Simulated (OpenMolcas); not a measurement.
**SSB-D (no dispersion term)/ANO-RCC-VDZP (DKH2, Cholesky decomposition, population LoProp) run of CuCl (cuprous chloride)**

Aim: the electrostatic solvation energy at fixed shape (PCM, ethanol) of CuCl (cuprous chloride) at SSB-D (no dispersion term)/ANO-RCC-VDZP (DKH2, Cholesky decomposition, population LoProp), from 2 runs. 

Program for the calculation: OpenMolcas 26.06.

2 further runs of the same task are left out: 2 set aside as unsound or not needed.

## Step 1: The system as given

CuCl: 2 atoms, total charge 0, spin state singlet. SMILES: `[Cl][Cu]`. The shape is that of a PBE0-D4/def2-TZVP optimisation.

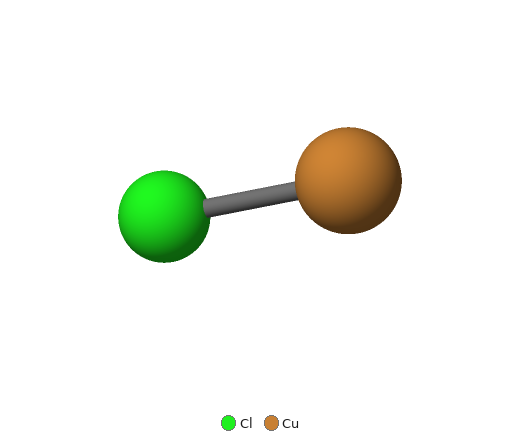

The structure, seen from a chosen angle (chlorine green, copper orange).

## Step 2: The charge distribution at SSB-D (no dispersion term)/ANO-RCC-VDZP (DKH2, Cholesky decomposition, population LoProp)

Input file test.input:

```
* ClCu Kohn-Sham DFT
>>> EXPORT MOLCAS_PRINT=2
&GATEWAY
COORD
2
angstrom
Cl       0.898300      -0.345200       0.446400
Cu      -0.868800       0.285000      -0.442400
BASIS=ANO-RCC-VDZP
GROUP=NoSym
&SEWARD
MEDIUM
&SCF
KSDFT=SSBD
PRORBITALS=1
&LOPROP
NOFIELD
```

Started as:

```console
export MOLCAS_MEM=1860
pymolcas test.input > test.log
```

What it wrote:

```text
--- Start Module: gateway ---

                                              &GATEWAY

                       available to each process: 1.9 GB of memory, 1 thread

++    Symmetry information:
      ---------------------

                    Character Table for C1

                             E
                    a        1  x, y, xy, Rz, z, xz, Ry, yz, Rx, I
--

++    Basis set information:
      ----------------------

      Basis set label: CL.ANO-RCC...4S3P1D.

      Electronic valence basis set:
      ------------------
      Associated Effective Charge  17.000000 au
      Associated Actual Charge     17.000000 au
      Nuclear Model: Point charge

      Shell  nPrim  nBasis  Cartesian Spherical Contaminant
         s      17       4        X
         p      12       3        X
         d       5       1                 X

      Basis set label: CU.ANO-RCC...5S4P2D1F.

      Electronic valence basis set:
      ------------------
      Associated Effective Charge  29.000000 au
      Associated Actual Charge     29.000000 au
      Nuclear Model: Point charge

      Shell  nPrim  nBasis  Cartesian Spherical Contaminant
         s      21       5        X
         p      15       4        X
         d      10       2                 X
         f       6       1                 X
--

++    Molecular structure info:
      -------------------------

                    ************************************************
                    **** Cartesian Coordinates / bohr, angstrom ****
                    ************************************************

     Center  Label                x              y              z                     x              y              z
        1      CL1              1.697541      -0.652333       0.843574              0.898300      -0.345200       0.446400
        2      CU2             -1.641794       0.538572      -0.836015             -0.868800       0.285000      -0.442400
--

            Nuclear Potential Energy            125.66707726 au

--- Stop Module: gateway /rc=_RC_ALL_IS_WELL_ ---

--- Start Module: seward ---

                                              &SEWARD

                       available to each process: 1.9 GB of memory, 1 thread

               SEWARD will generate:
                  Multipole Moment integrals up to order  2
                  Kinetic Energy integrals
                  Nuclear Attraction integrals (point charge)
                  One-Electron Hamiltonian integrals
                  Velocity integrals
                  Relativistic Douglas-Kroll-Hess integrals:
                    - Parametrization         : EXP
                    - DKH order of Hamiltonian: 2
                    - DKH order of Properties : 0
                         - multipole moment operators
                         - electric potential operators
                         - contact operators
                  Orbital angular momentum around ( -0.4490   0.1132  -0.2361 )
                  Velocity quadrupole around ( -0.4490   0.1132  -0.2361 )
                  Atomic mean-field integrals
                  Cholesky decomposed two-electron repulsion integrals
                   - CD Threshold:   1.00E-06

                   Integrals are discarded if absolute value <: 1.00E-40
                   Integral cutoff threshold is set to       <: 1.00E-40

            Nuclear Potential Energy            125.66707726 au

      Basis set specifications :
      Symmetry species         a
      Basis functions           52

--- Stop Module: seward /rc=_RC_ALL_IS_WELL_ ---
--- Module seward spent 6 seconds ---

--- Start Module: scf ---

                                                &SCF

                       available to each process: 1.9 GB of memory, 1 thread

 ###############################################################################
 ###    WARNING:  Find_Functional: Dispersion corrections are                ###
 ###    not implemented!                                                     ###
 ###############################################################################
          Functional=GGA_X_SSB_D
++    Input section:
      --------------

      Header of the integral files:

      Cartesian coordinates in angstrom:
      -----------------------------------------------------
      No.  Label        X            Y            Z
      -----------------------------------------------------
       1   CL1        0.89830000  -0.34520000   0.44640000
       2   CU2       -0.86880000   0.28500000  -0.44240000
      -----------------------------------------------------
      Nuclear repulsion energy =  125.66707726
--

++    Orbital specifications:
      -----------------------

      Symmetry species               1
                                     a
      Frozen orbitals                0
      Occupied orbitals             23
      Secondary orbitals            29
      Deleted orbitals               0
      Total number of orbitals      52
      Number of basis functions     52
--

      Molecular charge                           0.000

[... 50 lines left out ...]
++ Convergence information
                                   SSBD       iterations: Energy and convergence statistics
[... 24 lines left out ...]
       Convergence after  17 Iterations
[... 3 lines left out ...]
 *                                             SCF/KS-DFT Program, Final results                                             *
 *                                                       Final Results                                                       *
[... 128 lines left out ...]
      Total       -0.5631   0.5631
--

++    Natural Bond Order analysis
      ---------------------------
      Based on LoProp computed density
      -------------------------------------------------------------------------------------
      Atom A       Atom B       Bond Order
      -------------------------------------------------------------------------------------
      NBO located      1.012 non-bonded electrons on atom CL1
      NBO located      1.000 non-bonded electrons on atom CL1
      NBO located      1.000 non-bonded electrons on atom CL1
      NBO located      1.000 non-bonded electrons on atom CL1
      NBO located      1.000 non-bonded electrons on atom CL1
      NBO located      1.000 non-bonded electrons on atom CL1
      NBO located      1.009 non-bonded electrons on atom CU2
      NBO located      1.005 non-bonded electrons on atom CU2
      NBO located      0.996 non-bonded electrons on atom CU2
      NBO located      0.998 non-bonded electrons on atom CU2
      NBO located      0.999 non-bonded electrons on atom CU2
      NBO located      1.000 non-bonded electrons on atom CU2
      NBO located      1.000 non-bonded electrons on atom CU2
      NBO located      1.000 non-bonded electrons on atom CU2
      NBO located      1.000 non-bonded electrons on atom CU2
      NBO located      1.000 non-bonded electrons on atom CU2
      NBO located      1.000 non-bonded electrons on atom CU2
      The remaining    6.270 electrons are to be considered as diffuse
--

++    Molecular properties:
      ---------------------

      Charge (e):
                      =   -0.0000
      Dipole Moment (debye):
      Origin of the operator (angstrom)=   -0.2376    0.0599   -0.1249
                   X= -4.0809E+00               Y=  1.4554E+00               Z= -2.0525E+00           Total=  4.7942E+00
      Quadrupole Moment (debye*angstrom):
      Origin of the operator (angstrom)=   -0.2376    0.0599   -0.1249
                  XX= -2.3911E+01              XY= -7.2621E-01              XZ=  1.0242E+00              YY= -2.5688E+01
                  YZ= -3.6527E-01              ZZ= -2.5432E+01
      In traceless form (debye*angstrom)
                  XX=  1.6493E+00              XY= -1.0893E+00              XZ=  1.5363E+00              YY= -1.0168E+00
                  YZ= -5.4790E-01              ZZ= -6.3251E-01
--

--- Stop Module: scf /rc=_RC_ALL_IS_WELL_ ---
--- Module scf spent 2 seconds ---

--- Start Module: loprop ---

                                              &LOPROP

                       available to each process: 1.9 GB of memory, 1 thread

  No dynamic properties will be computed.

  Expansion centers of the domains are for the
   atomic domains: the atom center
   bond domains  : the center of the bond

 Multipole moments will be processed up to order  2

 **********************************************************************************
 *                            The Localized properties                            *
 **********************************************************************************

 ====================
 ATOMIC DOMAIN: CL1
 ====================
 Domain center:  :  1.69754098 -0.65233346  0.84357374 / bohr
 Expansion center:  1.69754098 -0.65233346  0.84357374 / bohr
 Total charge    : -0.56310757

 Electronic multipole moments:
Electronic Charge
-17.56310757

Electronic Dipole
  0.01153121 -0.00411158  0.00579913
... with nuclear contribution
  0.01153121 -0.00411158  0.00579913

Electronic Quadrupole
-10.68104377 -0.01991224  0.02808464-10.72977213 -0.01001638-10.72274647
... with nuclear contribution
-10.68104377 -0.01991224  0.02808464-10.72977213 -0.01001638-10.72274647

Dipole magnitude:  0.01354636

 =========================
 BOND DOMAIN: CU2   ,CL1
 =========================
 Domain center:  :  0.02787346 -0.05688076  0.00377945 / bohr
 Expansion center:  0.02787346 -0.05688076  0.00377945 / bohr
 Total charge    : -0.00000000

 Electronic multipole moments:
Electronic Charge
 -0.00000000

Electronic Dipole
  0.13400530 -0.04779179  0.06740217

Electronic Quadrupole
  2.62287128 -0.90793524  1.28050338  0.40079099 -0.45666538  0.72105065

Dipole magnitude:  0.15743102

 ====================
 ATOMIC DOMAIN: CU2
 ====================
 Domain center:  : -1.64179406  0.53857195 -0.83601484 / bohr
 Expansion center: -1.64179406  0.53857195 -0.83601484 / bohr
 Total charge    :  0.56310757

 Electronic multipole moments:
Electronic Charge
-28.43689243

Electronic Dipole
  0.12933401 -0.04612507  0.06505270
... with nuclear contribution
  0.12933401 -0.04612507  0.06505270

Electronic Quadrupole
 -7.79405920 -0.29846628  0.42094452 -8.52453307 -0.15012098 -8.41925244
... with nuclear contribution
 -7.79405920 -0.29846628  0.42094452 -8.52453307 -0.15012098 -8.41925244

Dipole magnitude:  0.15194295

 **********************************************************************************
 *                        The Molecular Multipole Moments                         *
 **********************************************************************************
 Expansion center: -0.40769198  0.09845473 -0.21529732 / bohr

l=0

xyz    Nuclear        Electronic     Molecular

000     46.00000000    -46.00000000     -0.00000000

l=1

xyz    Nuclear        Electronic     Molecular

100      0.00000000     -1.60553432     -1.60553432
010      0.00000000      0.57257940      0.57257940
001      0.00000000     -0.80753505     -0.80753505

l=2

xyz    Nuclear        Electronic     Molecular

200    119.51132903   -137.15557424    -17.64424521
110    -42.62126623     42.03403927     -0.58722696
101     60.11072902    -59.28252999      0.82819903
020     15.20000112    -34.28143322    -19.08143210
011    -21.43725959     21.14189994     -0.29535966
002     30.23395164    -49.10824586    -18.87429422

 **********************************************************************************
 *       Errors introduced by zeroing multipole moments greater than l =  1       *
 **********************************************************************************

l=2

  m     Original       New            Error            Percent

 -2     -0.58722696      0.63908680     -1.22631376    208.83
 -1     -0.29535966      0.32144308     -0.61680274    208.83
  0     -0.29528901      0.32136456     -0.61665357    208.83
  1      0.82819903     -0.90133350      1.72953253    208.83
  2      0.71859344     -0.78204781      1.50064126    208.83

Root mean square =       1.22537828

 **********************************************************************************
 *       Errors introduced by zeroing multipole moments greater than l =  0       *
 **********************************************************************************

l=1

  m     Original       New            Error            Percent

 -1      0.57257940      0.67060785     -0.09802845     17.12
  0     -0.80753505     -0.94578904      0.13825399     17.12
  1     -1.60553432     -1.88040483      0.27487051     17.12

Root mean square =       0.18643814

l=2

  m     Original       New            Error            Percent

 -2     -0.58722696      0.58418720     -1.17141417    199.48
 -1     -0.29535966      0.29382920     -0.58918886    199.48
  0     -0.29528901      0.29376028     -0.58904929    199.48
  1      0.82819903     -0.82390604      1.65210507    199.48
  2      0.71859344     -0.71487016      1.43346360    199.48

Root mean square =       1.17052149
--- Stop Module: loprop /rc=_RC_ALL_IS_WELL_ ---

.##################.
.# Happy landing! #.
.##################.

    Timing: Wall=9.72 User=8.45 System=1.26
```

It took 10 s on 1 thread of Arm Neoverse V1, shared host.

Atomic charges (e):

```csv
atom,Mulliken,program's own
Cl1,-0.428,-0.563
Cu2,+0.428,+0.563
```

(Part 1 of 2 ends here.)
